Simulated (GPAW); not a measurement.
## MgSe (honeycomb monolayer): G0W0 on several meshes in GPAW

How does the mesh move the gap of MgSe (honeycomb monolayer)?

Main program and level: GPAW 26.7.0; PBE and many-body steps on it, plane waves.

### Step 1. The starting structure

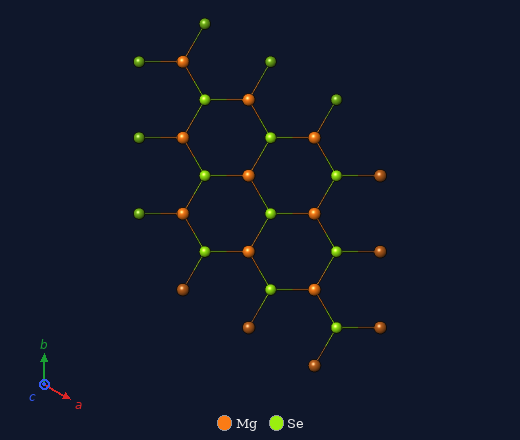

Start, viewed from above; magnesium orange, selenium green. 3×3×1 cells are drawn. Some periodic images of atoms are drawn too.

The cell holds 2 atoms: 1 Mg and 1 Se. Its edges and angles: a = 4.313 Å, b = 4.313 Å, c = 11.400 Å, α = 90.0°, β = 90.0°, γ = 120.0°. Vacuum lies along c.

As a file:

```xyz
2
Lattice="4.3130 0.0000 0.0000 -2.1565 3.7351 0.0000 0.0000 0.0000 11.4000" Properties=species:S:1:pos:R:3
Mg    0.0000    2.4901    5.6918
Se    2.1565    1.2450    5.7081
```

The structure was relaxed with PBE. The runs that relaxed it are not among those shown.

### Step 2. Empty states on the mesh, 6×6×1 mesh, 308 bands

This step: GPAW 26.7.0; DFT, PBE, plane waves, PAW.

The sums over transitions need many empty states on a uniform mesh; this step solves for them.

run.py

```python
import json
import numpy as np
from gpaw.mpi import world
from gpaw import GPAW

calc = GPAW('gs.gpw').fixed_density(kpts={'size': (6, 6, 1), 'gamma': True},
    parallel={'domain': 1, 'band': 1},
    txt='nscf.txt')
calc.diagonalize_full_hamiltonian(nbands=308)
calc.write('full.gpw', mode='all')
res = {}
kpts = calc.get_ibz_k_points()
res['kpts'] = kpts
res['eigenvalues'] = [calc.get_eigenvalues(kpt=k) for k in range(len(kpts))]
res['n_electrons'] = calc.get_number_of_electrons()

if world.rank == 0:
    with open('result.json', 'w') as f:
        json.dump(res, f, default=lambda x: x.tolist())
```

The run is started by

```console
mpirun -n 4 gpaw python run.py
```

Numbers of over 12 decimals in the logs are rounded to 6 here.

Output:

```text
Diagonalizing LCAO Hamiltonian
Converting LCAO to pw mode
convergence criteria:
- Maximum integral of absolute [eigenst]ate change: 4e-08 eV^2 / valence electron
maximum number of iterations: 100

SCF iterations
|iter     |     time |      energy | eigst |  dens |
|iter:   1|  |             | +0.99 |       |
|iter:   2|  |             | +0.73 |       |
|iter:   3|  |             | -0.25 |       |
[...]
|iter:  10|  |             | -6.46 |       |
|iter:  11|  |             | -6.93 |       |
|iter:  12|  |             | -7.40c|       |
SCF steps: 12
  __  _  _
 | _ |_)|_||  |
 |__||  | ||/\| - 26.7.0

Input parameters:
  mode=PW(ecut=450.000000),
  convergence={'density': 1e-06, 'bands': -3},
  gpts=array([24, 24, 56]),
  kpts=MonkhorstPack(size=(6, 6, 1), gamma=True),
  maxiter=100,
  nbands=15,
  occupations=Occupations(name='fermi-dirac', width=0.001, fixmagmom=False),
  parallel={'domain': 1, 'band': 1},
  xc=XC(name='PBE')
Matrix size: 3993x3993
# Writing to full.gpw (mode='all')
  [... matrices ...]

timing:  # [seconds]
  Total: 109.580  # ━━━━━━━━━━━━━━━━━━━━━━━━━━━━━━━━━━━━━━━━━━━━━━━━━━━━━━━━━
```

Elapsed: 1.9 min, on 4 MPI ranks of Arm Neoverse V1, shared host; peak memory 5.3 GiB.

Numbers from this step:

- gap: 2.714 eV
- k of the valence top: 0.3333, 0.3333, 0
- k of the conduction bottom: 0, 0, 0
- least direct gap: 3.228 eV
- k points computed: 7
- lowest point of the top converged band, above the valence top: 80.2552 eV

On this mesh the gap is 2.714 eV.

### Step 3. 6×6×1

G0W0 replaces the xc potential by the self-energy, built once from these orbitals. Only a window of levels is corrected, while the sums run over the empty bands that the input names.

This step: G0W0 on PBE, plane waves, PAW.

run.py

```python
import json
import numpy as np
from gpaw.mpi import world
from gpaw.response.g0w0 import G0W0

gw = G0W0('full.gpw',
    filename='gw',
    kpts=[0, 4],
    bands=(6, 10),
    ecut=24,
    nbands=49,
    truncation='2D',
    integrate_gamma='sphere',
    q0_correction=True,
    frequencies={'type': 'nonlinear', 'domega0': 0.15, 'omega2': 15.0},
    eta=0.1,
    nblocksmax=True)
gw.calculate()
res = {mode: {k: v for k, v in r.items() if k != 'sigma_eskwn'}
       for mode, r in gw.all_results.items()}

if world.rank == 0:
    with open('result.json', 'w') as f:
        json.dump(res, f, default=lambda x: x.tolist())
```

The run is started by

```console
mpirun -n 4 gpaw python run.py
```

Output:

```text
Using integrator: PointIntegrator
NonLinearFrequencyDescriptor(from 0.000 to 99.497 eV, 178 points)
Nonperiodic BCs:  [False False  True]
Using integrator: PointIntegrator
NonLinearFrequencyDescriptor(from 0.000 to 99.497 eV, 178 points)
Nonperiodic BCs:  [False False  True]
Applying analytical 2D correction to W:
    Evaluating Gamma point contribution to W on a 17x17x1 grid
  ___  _ _ _
 |   || | | |
 | | || | | |
 |__ ||_____|
 |___|

BZ k-points: Symmetries present (total): 6

  [... matrices ...]
36 k-points: 6 x 6 x 1 Monkhorst-Pack grid + [1/12,1/12,0.000000]
7 k-points in the irreducible part of the Brillouin zone
       k-points in crystal coordinates                weights
   0:     0.00000000    0.00000000    0.00000000          1/36
   1:     0.16666667    0.00000000    0.00000000          6/36
   2:     0.33333333   -0.16666667    0.00000000          6/36
   3:     0.33333333    0.00000000    0.00000000          6/36
   4:     0.33333333    0.33333333    0.00000000          2/36
   5:     0.50000000    0.33333333    0.00000000         12/36
   6:     0.50000000    0.50000000    0.00000000          3/36

Distributing spins, k-points and bands (1 x 2 x 4) over 1 process
Number of blocks: 4

Quasi particle states:
k-points (IBZ indices): [0, 4]
Band range: (6, 10)
  [... matrices ...]
Computational parameters:
Plane wave cut-off: 24 eV
Number of bands: 49
Coulomb cutoff: 2D
Broadening: 0.1 eV

fxc modes: GW
Kernel: RPA
Using full-frequency real axis integration
Summing all q:

Calculating screened Coulomb potential
2D Coulomb truncation
NonLinearFrequencyDescriptor(from 0.000 to 99.497 eV, 178 points)
Removing empty qpoint cache files...

Calculating chi0 body with:
    Ground state adapter containing:
    Number of spins: 1
    Number of kpoints: 36
    Number of irreducible kpoints: 7
    Number of completely occupied states: 8
    Number of partially occupied states: 8
    Occupied states memory: 3.9375 M / cpu

    Linear response parametrization:
    q_c: [1.3877787807814457e-17, 1.3877787807814457e-17, 0.0]
    Number of frequency points: 178
    Planewave cutoff: 24.0
    Number of bands: 49
    Number of planewaves: 51
    Broadening (eta): 0.1
    comm.size: 4
    kncomm.size: 1
    blockcomm.size: 4

    Memory estimate of potentially large arrays:
        chi0_wGG: 1.766121 M / cpu
Integrating chi0 body.

Symmetries of q_c:
    Direct symmetries (Uq -> q): 6
    Indirect symmetries (TUq -> q): 6
In total 12 allowed symmetries.

  [... matrices ...]
7 groups of equivalent kpoints. 80.555556% reduction.

Integral kind: spectral function
Integrating chi0 head and wings.

Symmetries of q_c:
    Direct symmetries (Uq -> q): 6
    Indirect symmetries (TUq -> q): 6
In total 12 allowed symmetries.

  [... matrices ...]
7 groups of equivalent kpoints. 80.555556% reduction.

Integral kind: spectral function wings

Calculating chi0 body with:
    Ground state adapter containing:
    Number of spins: 1
    Number of kpoints: 36
    Number of irreducible kpoints: 7
    Number of completely occupied states: 8
    Number of partially occupied states: 8
[... the further q-points ...]

Results:
f:      Occupation numbers
eps:     KS-eigenvalues [eV]
vxc:     KS vxc [eV]
exx:     Exact exchange [eV]
sigma:   Self-energies [eV]
dsigma:  Self-energy derivatives
Z:       Renormalization factors
qp:      QP-energies [eV]

k-point 0 (0): (0.000, 0.000, 0.000)                GW
band       f     eps     vxc     exx   sigma  dsigma       Z      qp
                                                                   GW
   6   1.000  -3.940 -14.409 -17.335   1.721  -0.247   0.802  -4.906
   7   1.000  -3.940 -14.409 -17.335   1.721  -0.247   0.802  -4.906
   8   0.000  -0.713  -8.475  -5.091  -1.907  -0.183   0.846   0.536
   9   0.000   1.743  -3.007  -1.298  -1.067  -0.114   0.898   2.319

k-point 1 (4): (0.333, 0.333, 0.000)                GW
band       f     eps     vxc     exx   sigma  dsigma       Z      qp
                                                                   GW
   6   1.000  -5.393 -12.520 -16.086   1.859  -0.304   0.767  -6.701
   7   1.000  -3.427 -13.064 -16.278   1.697  -0.269   0.788  -4.622
   8   0.000   1.538  -6.473  -2.939  -2.128  -0.217   0.822   2.694
   9   0.000   2.888  -9.428  -5.302  -2.190  -0.268   0.789   4.415
```

It took 22 s on 4 MPI ranks; peak memory 1.2 GiB.

This step gave:

```
G0W0 gap on the points computed              : 5.159 eV
least direct G0W0 gap on the computed points : 5.442 eV
Z at the valence top                         : 0.7881
Z at the conduction bottom                   : 0.8456
starting gap on the mesh                     : 2.714 eV
k of the valence top                         : 0.3333, 0.3333, 0
k of the conduction bottom                   : 0, 0, 0
```

The gap on the mesh goes from 2.71 eV to 5.16 eV, a correction of +2.44 eV.

### Step 4. Empty states on the mesh, 9×9×1 mesh, 59 bands

This step: DFT, PBE, plane waves, PAW.

run.py

```python
import json
import numpy as np
from gpaw.mpi import world
from gpaw import GPAW

calc = GPAW('gs.gpw').fixed_density(kpts={'size': (9, 9, 1), 'gamma': True},
    nbands=68,
    convergence={'bands': 59},
    txt='nscf.txt')
calc.write('full.gpw', mode='all')
res = {}
kpts = calc.get_ibz_k_points()
res['kpts'] = kpts
res['eigenvalues'] = [calc.get_eigenvalues(kpt=k) for k in range(len(kpts))]
res['n_electrons'] = calc.get_number_of_electrons()

if world.rank == 0:
    with open('result.json', 'w') as f:
        json.dump(res, f, default=lambda x: x.tolist())
```

The run is started by

```console
mpirun -n 4 gpaw python run.py
```

Output:

```text
Diagonalizing LCAO Hamiltonian
Converting LCAO to pw mode
convergence criteria:
- Maximum integral of absolute [eigenst]ate change: 4e-08 eV^2 / valence electron
maximum number of iterations: 100

SCF iterations
|iter     |     time |      energy | eigst |  dens |
|iter:   1|  |             | +3.93 |       |
|iter:   2|  |             | +2.59 |       |
|iter:   3|  |             | +1.53 |       |
[...]
|iter:  12|  |             | -6.27 |       |
|iter:  13|  |             | -6.86 |       |
|iter:  14|  |             | -7.45c|       |
SCF steps: 14
  __  _  _
 | _ |_)|_||  |
 |__||  | ||/\| - 26.7.0

Input parameters:
  mode=PW(ecut=450.000000),
  convergence={'bands': 59},
  gpts=array([24, 24, 56]),
  kpts=MonkhorstPack(size=(9, 9, 1), gamma=True),
  maxiter=100,
  nbands=68,
  occupations=Occupations(name='fermi-dirac', width=0.001, fixmagmom=False),
  parallel={},
  xc=XC(name='PBE')
# Writing to full.gpw (mode='all')
  [... matrices ...]

timing:  # [seconds]
  Total: 0.065  # ━━━━━━━━━━━━━━━━━━━━━━━━━━━━━━━━━━━━━━━━━━━━━━━━━━━━━━━━━━━
```

Wall time 22 s (4 MPI ranks); peak memory 0.86 GiB.

Numbers from this step:

| Item | Value |
| --- | --- |
| gap | 2.714 eV |
| k of the valence top | 0.3333, 0.3333, 0 |
| k of the conduction bottom | 0, 0, 0 |
| least direct gap | 3.228 eV |
| k points computed | 12 |
| lowest point of the top converged band, above the valence top | 24.84 eV |

On this mesh the gap is 2.714 eV.

### Step 5. 9×9×1

This step: G0W0 on PBE, plane waves, PAW.

run.py

```python
import json
import numpy as np
from gpaw.mpi import world
from gpaw.response.g0w0 import G0W0

gw = G0W0('full.gpw',
    filename='gw',
    kpts=[0, 6],
    bands=(6, 10),
    ecut=24,
    nbands=49,
    truncation='2D',
    integrate_gamma='sphere',
    q0_correction=True,
    frequencies={'type': 'nonlinear', 'domega0': 0.15, 'omega2': 15.0},
    eta=0.1,
    nblocksmax=True)
gw.calculate()
res = {mode: {k: v for k, v in r.items() if k != 'sigma_eskwn'}
       for mode, r in gw.all_results.items()}

if world.rank == 0:
    with open('result.json', 'w') as f:
        json.dump(res, f, default=lambda x: x.tolist())
```

The run is started by

```console
mpirun -n 4 gpaw python run.py
```

Output:

```text
Using integrator: PointIntegrator
NonLinearFrequencyDescriptor(from 0.000 to 99.497 eV, 178 points)
Nonperiodic BCs:  [False False  True]
Using integrator: PointIntegrator
NonLinearFrequencyDescriptor(from 0.000 to 99.497 eV, 178 points)
Nonperiodic BCs:  [False False  True]
Applying analytical 2D correction to W:
    Evaluating Gamma point contribution to W on a 11x11x1 grid
  ___  _ _ _
 |   || | | |
 | | || | | |
 |__ ||_____|
 |___|

BZ k-points: Symmetries present (total): 6

  [... matrices ...]
81 k-points: 9 x 9 x 1 Monkhorst-Pack grid
12 k-points in the irreducible part of the Brillouin zone
       k-points in crystal coordinates                weights
   0:     0.00000000    0.00000000    0.00000000          1/81
   1:     0.11111111    0.00000000    0.00000000          6/81
   2:     0.22222222   -0.11111111    0.00000000          6/81
[...]
9:     0.44444444    0.00000000    0.00000000          6/81
          ...
  11:     0.44444444    0.44444444    0.00000000          6/81

Distributing spins, k-points and bands (1 x 2 x 4) over 1 process
Number of blocks: 4

Quasi particle states:
k-points (IBZ indices): [0, 6]
Band range: (6, 10)
  [... matrices ...]
Computational parameters:
Plane wave cut-off: 24 eV
Number of bands: 49
Coulomb cutoff: 2D
Broadening: 0.1 eV

fxc modes: GW
Kernel: RPA
Using full-frequency real axis integration
Summing all q:

Calculating screened Coulomb potential
2D Coulomb truncation
NonLinearFrequencyDescriptor(from 0.000 to 99.497 eV, 178 points)
Removing empty qpoint cache files...

Calculating chi0 body with:
    Ground state adapter containing:
    Number of spins: 1
    Number of kpoints: 81
    Number of irreducible kpoints: 12
    Number of completely occupied states: 8
[...]
q_c: [0.0, 0.0, 0.0]
    Number of frequency points: 178
    Planewave cutoff: 24.0
    Number of bands: 49
    Number of planewaves: 51
    Broadening (eta): 0.1
    comm.size: 4
    kncomm.size: 1
    blockcomm.size: 4

    Memory estimate of potentially large arrays:
        chi0_wGG: 1.766121 M / cpu
Integrating chi0 body.

Symmetries of q_c:
    Direct symmetries (Uq -> q): 6
    Indirect symmetries (TUq -> q): 6
In total 12 allowed symmetries.

  [... matrices ...]
12 groups of equivalent kpoints. 85.185185% reduction.

Integral kind: spectral function
Integrating chi0 head and wings.

Symmetries of q_c:
    Direct symmetries (Uq -> q): 6
    Indirect symmetries (TUq -> q): 6
In total 12 allowed symmetries.

  [... matrices ...]
12 groups of equivalent kpoints. 85.185185% reduction.

Integral kind: spectral function wings

Calculating chi0 body with:
    Ground state adapter containing:
    Number of spins: 1
    Number of kpoints: 81
    Number of irreducible kpoints: 12
    Number of completely occupied states: 8
    Number of partially occupied states: 8
    Occupied states memory: 3.9375 M / cpu

[... the further q-points ...]

Results:
f:      Occupation numbers
eps:     KS-eigenvalues [eV]
vxc:     KS vxc [eV]
exx:     Exact exchange [eV]
sigma:   Self-energies [eV]
dsigma:  Self-energy derivatives
Z:       Renormalization factors
qp:      QP-energies [eV]

k-point 0 (0): (0.000, 0.000, 0.000)                GW
band       f     eps     vxc     exx   sigma  dsigma       Z      qp
                                                                   GW
   6   1.000  -3.940 -14.409 -17.326   1.727  -0.259   0.794  -4.885
   7   1.000  -3.940 -14.409 -17.326   1.727  -0.259   0.794  -4.885
   8   0.000  -0.713  -8.475  -5.104  -1.915  -0.200   0.833   0.501
[...]
k-point 1 (6): (0.333, 0.333, 0.000)                GW
band       f     eps     vxc     exx   sigma  dsigma       Z      qp
                                                                   GW
[...]
8   0.000   1.538  -6.473  -2.939  -2.135  -0.220   0.820   2.685
   9   0.000   2.888  -9.428  -5.302  -2.202  -0.266   0.790   4.407
```

It took 61 s on 4 MPI ranks; peak memory 1.7 GiB; 4.1 min of CPU time.

Numbers from this step:

- G0W0 gap on the points computed: 5.115 eV
- least direct G0W0 gap on the computed points: 5.385 eV
- Z at the valence top: 0.7904
- Z at the conduction bottom: 0.8332
- starting gap on the mesh: 2.714 eV
- k of the valence top: 0.3333, 0.3333, 0
- k of the conduction bottom: 0, 0, 0

Against G0W0 in GPAW (6×6×1 mesh, 49 bands, screening to 24 eV, full frequency, Hilbert transform), the gap moves by −0.043 eV.

### Step 6. Side by side

Times are wall times on 4 MPI ranks of Arm Neoverse V1, shared host, good to a factor of about two.

```csv
run,mesh,bands,screening cutoff (eV),DFT gap (eV),gap on the mesh (eV),direct (eV),time
6×6×1,6×6×1,49,24,2.714,5.159,5.442,22 s
9×9×1,9×9×1,49,24,2.714,5.115,5.385,61 s
```

### Step 7. Results

| Property | Result |
| --- | --- |
| 6×6×1 | 5.159 eV |
| 9×9×1 | 5.115 eV |
| known limits | not at the basis limit; no spin-orbit coupling |

What this shows: 9×9×1: −0.043 eV against 6×6×1. Bands and cutoff are finite, so the gap is not at the basis limit. The miss can reach some tenths of an eV and take either sign; the mesh is an error of its own. These stock PAW sets were not made for GW; the filled d or f shell of Se lies in the frozen core, which bears on start and correction. In the G0W0 runs levels were corrected at 2 k points alone, so a gap called «on the mesh» is the least over those, and an edge elsewhere would be missed. Mesh or cutoff lie under what a gap needs, so these runs test behaviour and cost; their gaps are not to be quoted. The many-body steps are scalar-relativistic: spin-orbit coupling is not in them.

[Paths, hosts, dates, memory and timing lines, banners, echoed tables and standing remarks are left out of the program output.]

[Logs are printed without paths, hosts, clocks, repeated set-up lines and the standing remarks that a program may print on its own settings, such as how far it seeks lower states.]

[Runs of the session that timed out or met a known fault of the program may be left out.]

[Hosts, paths, dates, database ids (printed as entryN), source tags and the programs' standing remarks are cut or masked in the printed files.]
